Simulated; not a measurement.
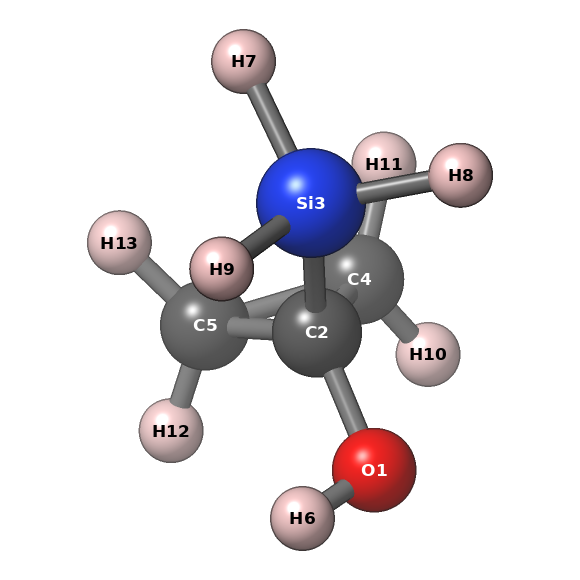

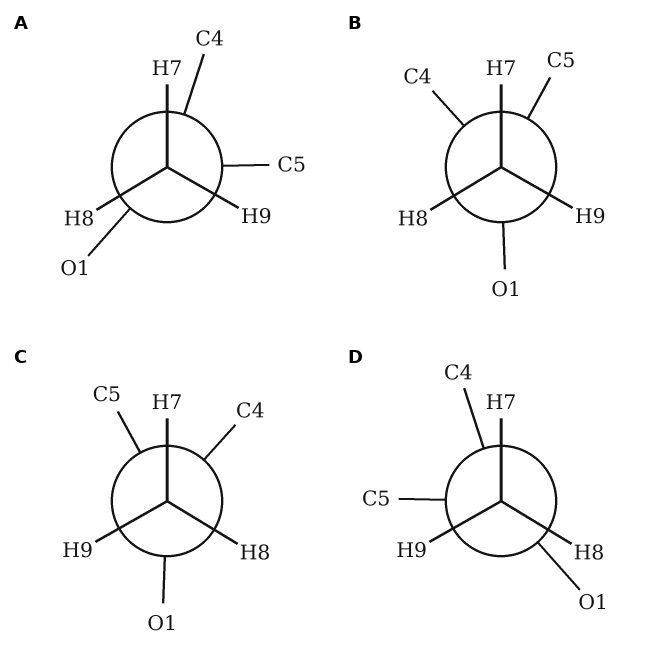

Depth is shown by fading: the farther an atom, the more it takes the colour of the background. Bonds that would overlap in a projection are set slightly apart. Computed geometry: PBE-D4/def2-SVP optimisation. No frequency run is at hand to confirm it as a minimum.

Which Newman projection shows the view along Si3–C2, with Si3 in front?

C. The torsion angle H7–Si3–C2–O1 is −178°, antiperiplanar (anti).

Run time: the run behind this (13 atoms in its input) took 6.5 s of wall time on 4 threads of Intel Xeon Platinum 8488C. The host was shared, so the time is rough. The program was a development build.
